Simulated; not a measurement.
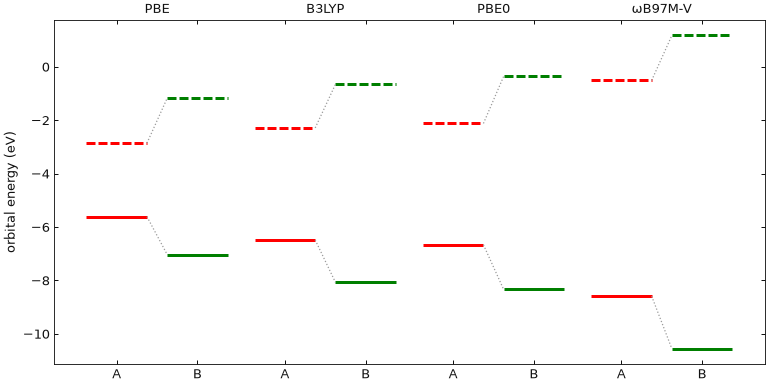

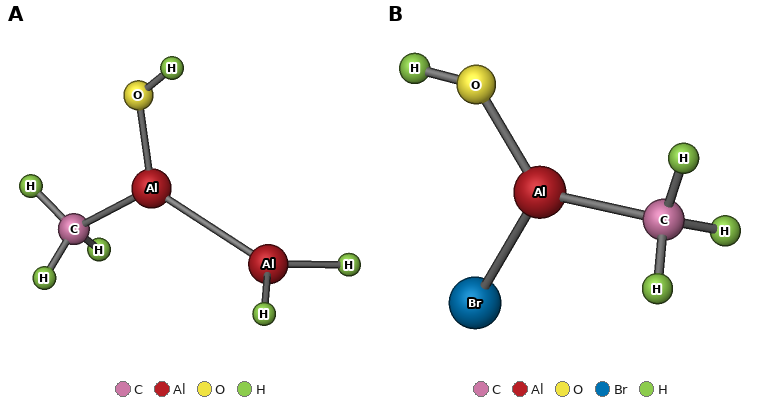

One change: A, CH₆Al₂O (SMILES [CH3][Al]([OH])[AlH2]), becomes B, CH₄AlBrO (SMILES [CH3][Al]([OH])[Br]). AlH₂ on Al is replaced by Br. HOMO (solid) and LUMO (dashed) computed in def2-TZVPP at PBE0-D4/def2-TZVP geometries, both minima by their frequencies, gas phase. Empty levels above zero depend strongly on the basis.

> What does the change do to HOMO and LUMO?

PBE: the HOMO falls by 1.42 eV, the LUMO rises by 1.68 eV, and the separation goes from 2.76 to 5.85 eV. B3LYP: the HOMO falls by 1.58 eV, the LUMO rises by 1.63 eV, and the separation goes from 4.20 to 7.41 eV. PBE0: the HOMO falls by 1.67 eV, the LUMO rises by 1.76 eV, and the separation goes from 4.54 to 7.98 eV. ωB97M-V: the HOMO falls by 1.97 eV, the LUMO rises by 1.68 eV, and the separation goes from 8.08 to 11.73 eV.

> Do the functionals agree on the effect?

They agree on the direction for both levels; the HOMO shift lies between −1.97 and −1.42 eV and the LUMO shift between 1.63 and 1.76 eV, while the separations themselves differ by up to 5.9 eV between functionals.
